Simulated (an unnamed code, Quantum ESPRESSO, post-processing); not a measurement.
# Zn(0001), 4 layers: capacitance across a vacuum gap, part 3 of 6

Aim: potential against charge for Zn(0001), 4 layers facing a metal electrode, and the capacitance that follows.

Quantum ESPRESSO 7.5; plane-wave DFT, PBEsol, GBRV ultrasoft pseudopotentials; geometry by the unnamed code with PAW datasets.

So far. Step 3 (SCF with pw.x: charge -0.0184 e): Gauss's law asks for a slope of 180.95 q/A = -0.543 eV/Å in the gap; the run gives -0.540. Step 4 (SCF with pw.x: charge -0.0092 e): The electrode's potential over the Fermi level goes from 2.087 to 3.013 eV, the far face's from 3.955 to 3.965 eV.

### Step 5. Ground state

The input, q2.in:

```
&control
  prefix = 'q2'
  outdir = './out'
  pseudo_dir = './pseudo'
  calculation = 'scf'
  tprnfor = .true.
/
&system
  ibrav = 0
  nat = 4
  ntyp = 1
  ecutwfc = 40
  ecutrho = 200
  occupations = 'smearing'
  smearing = 'mv'
  degauss = 0.02
  assume_isolated = 'esm'
  esm_bc = 'bc3'
  tot_charge = 0.0
/
&electrons
  conv_thr = 1e-08
  mixing_beta = 0.4
  electron_maxstep = 120
  mixing_mode = 'local-TF'
  startingpot = 'file'
/
ATOMIC_SPECIES
  Zn  65.3800  zn_pbesol_v1.uspp.F.UPF
CELL_PARAMETERS angstrom
  2.66000000001928 0.00000000000000 0.00000000000000
  1.33000000000964 2.30362757408330 0.00000000000000
  0.00000000000000 0.00000000000000 22.40544000000000
ATOMIC_POSITIONS crystal
  Zn  0.666666666667 0.666666666667 -0.054085422213
  Zn  0.000000000000 0.000000000000 0.056087821487
  Zn  0.666666666667 0.666666666667 0.166305274629
  Zn  -0.000000000000 0.000000000000 0.277245511906
K_POINTS automatic
  12 12 1 0 0 0
```

Launch:

```bash
cp -r out/q1.save out/q2.save
OMP_NUM_THREADS=1 mpirun -n 4 pw.x -nk 4 -in q2.in > q2.out
```

Output:

```text
[banner, memory and clock lines left out]
Program PWSCF v.7.5 starts
[...]
Message from routine setup:
[...]
number of electrons       =        80.00
     number of Kohn-Sham states=           48
     kinetic-energy cutoff     =      40.0000  Ry
     charge density cutoff     =     200.0000  Ry
[...]
number of k points=    19  Marzari-Vanderbilt smearing, width (Ry)=  0.0200
[...]
Dense  grid:    44267 G-vectors     FFT dimensions: (  24,  24, 192)
[...]
The initial density is read from file :
[...]
negative rho (up, down):  4.287E-04 0.000E+00
     Starting wfcs are   52 randomized atomic wfcs
[...]
negative rho (up, down):  3.852E-04 0.000E+00
[...]
estimated scf accuracy    <       0.11867198 Ry
[...]
negative rho (up, down):  4.556E-04 0.000E+00
[...]
estimated scf accuracy    <       0.05649001 Ry
[...]
negative rho (up, down):  2.593E-04 0.000E+00
[...]
estimated scf accuracy    <       0.00048500 Ry
[...]
negative rho (up, down):  1.309E-04 0.000E+00
[...]
estimated scf accuracy    <       0.00081785 Ry
[...]
negative rho (up, down):  7.971E-05 0.000E+00
[...]
estimated scf accuracy    <       0.00023020 Ry
[...]
negative rho (up, down):  8.943E-05 0.000E+00
[...]
estimated scf accuracy    <       0.00011350 Ry
[...]
negative rho (up, down):  1.206E-04 0.000E+00
[...]
estimated scf accuracy    <       0.00004134 Ry
[...]
negative rho (up, down):  1.506E-04 0.000E+00
[...]
estimated scf accuracy    <       0.00000822 Ry
[...]
negative rho (up, down):  2.803E-04 0.000E+00
[...]
estimated scf accuracy    <       0.00000466 Ry
[...]
negative rho (up, down):  3.002E-04 0.000E+00
[...]
estimated scf accuracy    <       0.00000227 Ry
[...]
negative rho (up, down):  4.030E-04 0.000E+00
[...]
estimated scf accuracy    <       0.00000183 Ry
[...]
negative rho (up, down):  4.427E-04 0.000E+00
[...]
estimated scf accuracy    <       0.00000016 Ry
[...]
negative rho (up, down):  4.325E-04 0.000E+00
[...]
estimated scf accuracy    <       0.00000005 Ry
[...]
negative rho (up, down):  4.402E-04 0.000E+00
[...]
estimated scf accuracy    <       0.00000001 Ry
[...]
negative rho (up, down):  4.408E-04 0.000E+00
[...]
the Fermi energy is    -3.9572 ev
!    total energy              =   -1844.93221516 Ry
     estimated scf accuracy    <          7.8E-09 Ry
     smearing contrib. (-TS)   =      -0.00134332 Ry
     internal energy E=F+TS    =   -1844.93087185 Ry
[...]
one-electron contribution = -100093.46482266 Ry
     hartree contribution      =   50023.87051300 Ry
     xc contribution           =    -166.75791036 Ry
     ewald contribution        =   48391.42134817 Ry
     convergence has been achieved in  15 iterations
[...]
Total force =     0.007695     Total SCF correction =     0.000949
[...]
```

Numbers from this step:

```
Fermi energy                                                   : -3.957 eV
vacuum line at the lower end of the cell, over the Fermi level : 3.967 eV
slope of the potential above                                   : 0.001426 eV/Å
vacuum line at the upper end of the cell, over the Fermi level : 3.958 eV
```

The run needed 15 iterations to bring the estimated error under 1e-08 Ry.

The electrode's potential over the Fermi level goes from 3.013 to 3.958 eV, the far face's from 3.965 to 3.967 eV.

### Step 6. Ground state: charge 0.0092 e

q3.in, as its differences from the input of step 5:

```diff
@@ -1,3 +1,3 @@
 &control
-  prefix = 'q2'
+  prefix = 'q3'
   outdir = './out'
@@ -18,3 +18,3 @@
   esm_bc = 'bc3'
-  tot_charge = 0.0
+  tot_charge = 0.0092
 /
```

Launch:

```bash
cp -r out/q2.save out/q3.save
OMP_NUM_THREADS=1 mpirun -n 4 pw.x -nk 4 -in q3.in > q3.out
```

Output:

```text
[banner, memory and clock lines left out]
Program PWSCF v.7.5 starts
[...]
Message from routine setup:
[...]
number of electrons       =        79.99
     number of Kohn-Sham states=           48
     kinetic-energy cutoff     =      40.0000  Ry
     charge density cutoff     =     200.0000  Ry
[...]
number of k points=    19  Marzari-Vanderbilt smearing, width (Ry)=  0.0200
[...]
Dense  grid:    44267 G-vectors     FFT dimensions: (  24,  24, 192)
[...]
The initial density is read from file :
[...]
negative rho (up, down):  4.407E-04 0.000E+00
     Starting wfcs are   52 randomized atomic wfcs
[...]
negative rho (up, down):  3.812E-04 0.000E+00
[...]
estimated scf accuracy    <       0.11855954 Ry
[...]
negative rho (up, down):  4.221E-04 0.000E+00
[...]
estimated scf accuracy    <       0.05650770 Ry
[...]
negative rho (up, down):  2.381E-04 0.000E+00
[...]
estimated scf accuracy    <       0.00048598 Ry
[...]
negative rho (up, down):  1.256E-04 0.000E+00
[...]
estimated scf accuracy    <       0.00079266 Ry
[...]
negative rho (up, down):  7.725E-05 0.000E+00
[...]
estimated scf accuracy    <       0.00023382 Ry
[...]
negative rho (up, down):  9.450E-05 0.000E+00
[...]
estimated scf accuracy    <       0.00010279 Ry
[...]
negative rho (up, down):  1.242E-04 0.000E+00
[...]
estimated scf accuracy    <       0.00002783 Ry
[...]
negative rho (up, down):  1.494E-04 0.000E+00
[...]
estimated scf accuracy    <       0.00000811 Ry
[...]
negative rho (up, down):  2.564E-04 0.000E+00
[...]
estimated scf accuracy    <       0.00000472 Ry
[...]
negative rho (up, down):  3.463E-04 0.000E+00
[...]
estimated scf accuracy    <       0.00000337 Ry
[...]
negative rho (up, down):  4.223E-04 0.000E+00
[...]
estimated scf accuracy    <       0.00000343 Ry
[...]
negative rho (up, down):  4.473E-04 0.000E+00
[...]
estimated scf accuracy    <       0.00000024 Ry
[...]
negative rho (up, down):  4.390E-04 0.000E+00
[...]
estimated scf accuracy    <       0.00000003 Ry
[...]
negative rho (up, down):  4.414E-04 0.000E+00
[...]
estimated scf accuracy    <       0.00000002 Ry
[...]
negative rho (up, down):  4.510E-04 0.000E+00
[...]
the Fermi energy is    -4.9170 ev
!    total energy              =   -1844.92889372 Ry
     estimated scf accuracy    <          9.8E-09 Ry
     smearing contrib. (-TS)   =      -0.00129177 Ry
     internal energy E=F+TS    =   -1844.92760195 Ry
[...]
one-electron contribution = -100087.87422913 Ry
     hartree contribution      =   50018.27955642 Ry
     xc contribution           =    -166.75427741 Ry
     ewald contribution        =   48391.42134817 Ry
     convergence has been achieved in  15 iterations
[...]
Total force =     0.007934     Total SCF correction =     0.001506
[...]
```

Numbers from this step:

```
Fermi energy                                                   : -4.917 eV
vacuum line at the lower end of the cell, over the Fermi level : 3.987 eV
slope of the potential above                                   : 0.2726 eV/Å
vacuum line at the upper end of the cell, over the Fermi level : 4.917 eV
```

The electrode's potential over the Fermi level goes from 3.958 to 4.917 eV, the far face's from 3.967 to 3.987 eV.

### Step 7. SCF with pw.x: charge 0.0184 e

q4.in, as its differences from the input of step 6:

```diff
@@ -1,3 +1,3 @@
 &control
-  prefix = 'q3'
+  prefix = 'q4'
   outdir = './out'
@@ -18,3 +18,3 @@
   esm_bc = 'bc3'
-  tot_charge = 0.0092
+  tot_charge = 0.0184
 /
```

Launch:

```bash
cp -r out/q3.save out/q4.save
OMP_NUM_THREADS=1 mpirun -n 4 pw.x -nk 4 -in q4.in > q4.out
```

Output:

```text
[banner, memory and clock lines left out]
Program PWSCF v.7.5 starts
[...]
Message from routine setup:
[...]
number of electrons       =        79.98
     number of Kohn-Sham states=           48
     kinetic-energy cutoff     =      40.0000  Ry
     charge density cutoff     =     200.0000  Ry
[...]
number of k points=    19  Marzari-Vanderbilt smearing, width (Ry)=  0.0200
[...]
Dense  grid:    44267 G-vectors     FFT dimensions: (  24,  24, 192)
[...]
The initial density is read from file :
[...]
negative rho (up, down):  4.509E-04 0.000E+00
     Starting wfcs are   52 randomized atomic wfcs
[...]
negative rho (up, down):  3.819E-04 0.000E+00
[...]
estimated scf accuracy    <       0.11529795 Ry
[...]
negative rho (up, down):  4.312E-04 0.000E+00
[...]
estimated scf accuracy    <       0.05521326 Ry
[...]
negative rho (up, down):  2.502E-04 0.000E+00
[...]
estimated scf accuracy    <       0.00046872 Ry
[...]
negative rho (up, down):  1.380E-04 0.000E+00
[...]
estimated scf accuracy    <       0.00083018 Ry
[...]
negative rho (up, down):  8.039E-05 0.000E+00
[...]
estimated scf accuracy    <       0.00021048 Ry
[...]
negative rho (up, down):  1.063E-04 0.000E+00
[...]
estimated scf accuracy    <       0.00009416 Ry
[...]
negative rho (up, down):  1.350E-04 0.000E+00
[...]
estimated scf accuracy    <       0.00001972 Ry
[...]
negative rho (up, down):  1.516E-04 0.000E+00
[...]
estimated scf accuracy    <       0.00000804 Ry
[...]
negative rho (up, down):  2.733E-04 0.000E+00
[...]
estimated scf accuracy    <       0.00000458 Ry
[...]
negative rho (up, down):  3.354E-04 0.000E+00
[...]
estimated scf accuracy    <       0.00000255 Ry
[...]
negative rho (up, down):  4.295E-04 0.000E+00
[...]
estimated scf accuracy    <       0.00000560 Ry
[...]
negative rho (up, down):  4.607E-04 0.000E+00
[...]
estimated scf accuracy    <       0.00000015 Ry
[...]
negative rho (up, down):  4.507E-04 0.000E+00
[...]
estimated scf accuracy    <       0.00000009 Ry
[...]
negative rho (up, down):  4.494E-04 0.000E+00
[...]
estimated scf accuracy    <       0.00000002 Ry
[...]
negative rho (up, down):  4.565E-04 0.000E+00
[...]
estimated scf accuracy    <       0.00000003 Ry
[...]
negative rho (up, down):  4.596E-04 0.000E+00
[...]
the Fermi energy is    -5.8898 ev
!    total energy              =   -1844.92502603 Ry
     estimated scf accuracy    <          2.4E-09 Ry
     smearing contrib. (-TS)   =      -0.00124220 Ry
     internal energy E=F+TS    =   -1844.92378383 Ry
[...]
one-electron contribution = -100082.16134968 Ry
     hartree contribution      =   50012.56668155 Ry
     xc contribution           =    -166.75046387 Ry
     ewald contribution        =   48391.42134817 Ry
     convergence has been achieved in  16 iterations
[...]
Total force =     0.007563     Total SCF correction =     0.000509
[...]
```

Numbers from this step:

```
Fermi energy                                                   : -5.890 eV
vacuum line at the lower end of the cell, over the Fermi level : 3.988 eV
slope of the potential above                                   : 0.5439 eV/Å
vacuum line at the upper end of the cell, over the Fermi level : 5.889 eV
```

The electrode's potential over the Fermi level goes from 4.917 to 5.889 eV, the far face's from 3.987 to 3.988 eV.

### Step 8. SCF with pw.x: charge 0.0368 e

q5.in, as its differences from the input of step 7:

```diff
@@ -1,3 +1,3 @@
 &control
-  prefix = 'q4'
+  prefix = 'q5'
   outdir = './out'
@@ -18,3 +18,3 @@
   esm_bc = 'bc3'
-  tot_charge = 0.0184
+  tot_charge = 0.0368
 /
```

Launch:

```bash
cp -r out/q4.save out/q5.save
OMP_NUM_THREADS=1 mpirun -n 4 pw.x -nk 4 -in q5.in > q5.out
```

Output:

```text
[banner, memory and clock lines left out]
Program PWSCF v.7.5 starts
[...]
Message from routine setup:
[...]
number of electrons       =        79.96
     number of Kohn-Sham states=           48
     kinetic-energy cutoff     =      40.0000  Ry
     charge density cutoff     =     200.0000  Ry
[...]
number of k points=    19  Marzari-Vanderbilt smearing, width (Ry)=  0.0200
[...]
Dense  grid:    44267 G-vectors     FFT dimensions: (  24,  24, 192)
[...]
The initial density is read from file :
[...]
negative rho (up, down):  4.595E-04 0.000E+00
     Starting wfcs are   52 randomized atomic wfcs
[...]
negative rho (up, down):  4.816E-04 0.000E+00
[...]
estimated scf accuracy    <       0.54658595 Ry
[...]
negative rho (up, down):  9.540E-04 0.000E+00
[...]
estimated scf accuracy    <       0.23383837 Ry
[...]
negative rho (up, down):  5.939E-04 0.000E+00
[...]
estimated scf accuracy    <       0.00404706 Ry
[...]
negative rho (up, down):  2.332E-04 0.000E+00
[...]
estimated scf accuracy    <       0.00360651 Ry
[...]
negative rho (up, down):  3.285E-05 0.000E+00
[...]
estimated scf accuracy    <       0.00169655 Ry
[...]
negative rho (up, down):  1.012E-05 0.000E+00
[...]
estimated scf accuracy    <       0.00200066 Ry
[...]
negative rho (up, down):  4.380E-05 0.000E+00
[...]
estimated scf accuracy    <       0.00049287 Ry
[...]
negative rho (up, down):  2.331E-05 0.000E+00
[...]
estimated scf accuracy    <       0.00022758 Ry
[...]
negative rho (up, down):  5.114E-05 0.000E+00
[...]
estimated scf accuracy    <       0.00003460 Ry
[...]
negative rho (up, down):  1.733E-04 0.000E+00
[...]
estimated scf accuracy    <       0.00001763 Ry
[...]
negative rho (up, down):  3.241E-04 0.000E+00
[...]
estimated scf accuracy    <       0.00000721 Ry
[...]
negative rho (up, down):  3.730E-04 0.000E+00
[...]
estimated scf accuracy    <       0.00000539 Ry
[...]
negative rho (up, down):  4.620E-04 0.000E+00
[...]
estimated scf accuracy    <       0.00000242 Ry
[...]
negative rho (up, down):  4.621E-04 0.000E+00
[...]
estimated scf accuracy    <       0.00000029 Ry
[...]
negative rho (up, down):  4.639E-04 0.000E+00
[...]
estimated scf accuracy    <       0.00000006 Ry
[...]
negative rho (up, down):  4.708E-04 0.000E+00
[...]
estimated scf accuracy    <       0.00000010 Ry
[...]
negative rho (up, down):  4.723E-04 0.000E+00
[...]
estimated scf accuracy    <       0.00000002 Ry
[...]
negative rho (up, down):  4.748E-04 0.000E+00
[...]
the Fermi energy is    -7.8692 ev
!    total energy              =   -1844.91548219 Ry
     estimated scf accuracy    <          6.6E-09 Ry
     smearing contrib. (-TS)   =      -0.00114930 Ry
     internal energy E=F+TS    =   -1844.91433289 Ry
[...]
one-electron contribution = -100070.61691999 Ry
     hartree contribution      =   50001.02390857 Ry
     xc contribution           =    -166.74266964 Ry
     ewald contribution        =   48391.42134817 Ry
     convergence has been achieved in  18 iterations
[...]
Total force =     0.006651     Total SCF correction =     0.001243
[...]
```

Numbers from this step:

| Property | Result |
| --- | --- |
| Fermi energy | -7.869 eV |
| vacuum line at the lower end of the cell, over the Fermi level | 4.015 eV |
| slope of the potential above | 1.087 eV/Å |
| vacuum line at the upper end of the cell, over the Fermi level | 7.868 eV |

The electrode's potential over the Fermi level goes from 5.889 to 7.868 eV, the far face's from 3.988 to 4.015 eV.

Gauss's law asks for a slope of 180.95 q/A = 1.087 eV/Å in the gap; the run gives 1.087.

Each curve counts from the Fermi level of its own run.

The potential energy (potential at -0.0184 e) oscillates, so the rows of the table below give means over windows of 2.57 Å about each position, cut where the curve ends. Its maxima inside the range that stand out by 2 % of the span (Å: eV): 0.0: 0.614, 2.5: 0.559, 5.0: 0.665, 8.4: 3.41. Its minima: -1.2: -15.2, 1.3: -15.5, 3.7: -15.5, 6.2: -15.3.

The runs together. Potential energy against z; means over each step:

```tsv
z (Å)	potential at -0.0184 e (eV)	potential at -0.0092 e (eV)	potential at 0 e (eV)	potential at 0.0092 e (eV)	potential at 0.0184 e (eV)	potential at 0.0368 e (eV)
-9.91	3.95	3.96	3.97	3.99	3.99	4.01
-7.34	3.95	3.96	3.97	3.99	3.99	4.01
-4.77	3.93	3.95	3.95	3.97	3.97	4.00
-2.20	-3.25	-3.24	-3.24	-3.23	-3.23	-3.21
0.37	-6.85	-6.85	-6.85	-6.84	-6.85	-6.84
2.94	-6.82	-6.81	-6.81	-6.81	-6.81	-6.80
5.51	-6.54	-6.54	-6.53	-6.52	-6.51	-6.49
8.08	2.08	2.24	2.41	2.58	2.76	3.15
10.65	2.61	3.28	3.95	4.65	5.36	6.80
```

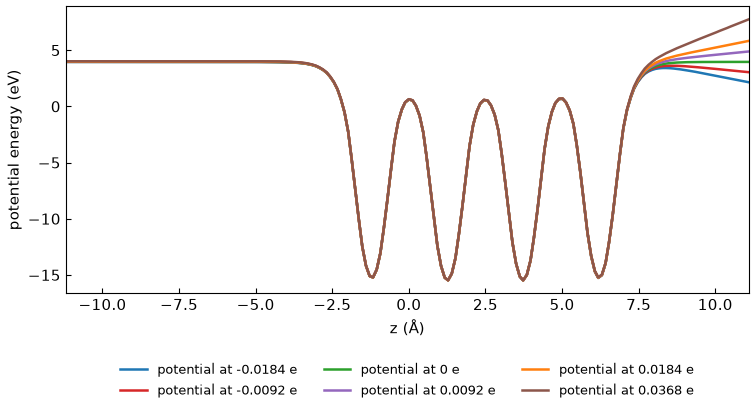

Potential energy, plotted against z.

### Step 9. Potential against charge, and the capacitance

Read from the output:

- mean capacitance (straight-line fit): 2.495 μF/cm²
- effective gap ε₀/C: 3.549 Å

Electrode's potential less the Fermi level against charge of the slab:

```tsv
charge of the slab (1e13 e/cm²)	electrode's potential less the Fermi level (eV)
-3.00	2.09
-1.50	3.01
0.00	3.96
1.50	4.92
3.00	5.89
6.01	7.87
```

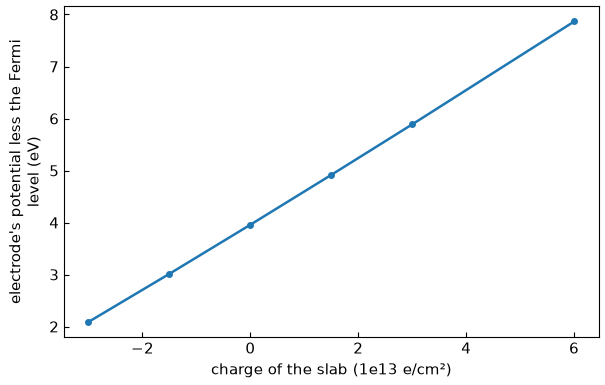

Electrode's potential less the Fermi level against charge of the slab.

The differential capacitance by charge of the slab:

```tsv
charge of the slab (1e13 e/cm²)	differential capacitance (μF/cm²)
-2.25	2.60
-0.75	2.55
0.75	2.51
2.25	2.47
4.50	2.43
```

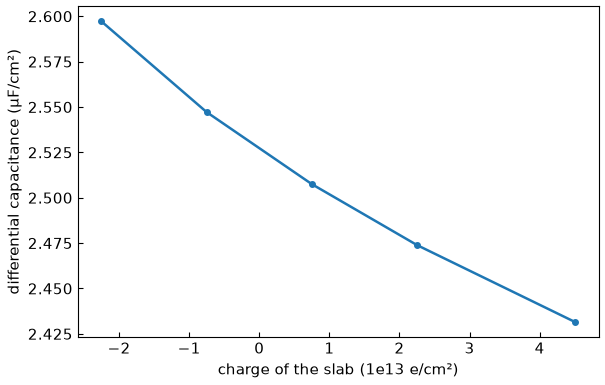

Differential capacitance against charge of the slab.

(Part 3 of 6 ends here.)

[Logs are printed without paths, hosts, clocks, repeated set-up lines and the standing remarks that a program may print on its own settings, such as how far it seeks lower states.]

[Hosts, paths, dates, database ids (printed as entryN), source tags and the programs' standing remarks are cut or masked in the printed files.]

[Maps of the electrostatic potential energy from the unnamed code leave out the sawtooth potential of an applied field or a dipole correction, so their vacuum need not be flat; planar profiles and work functions include it.]
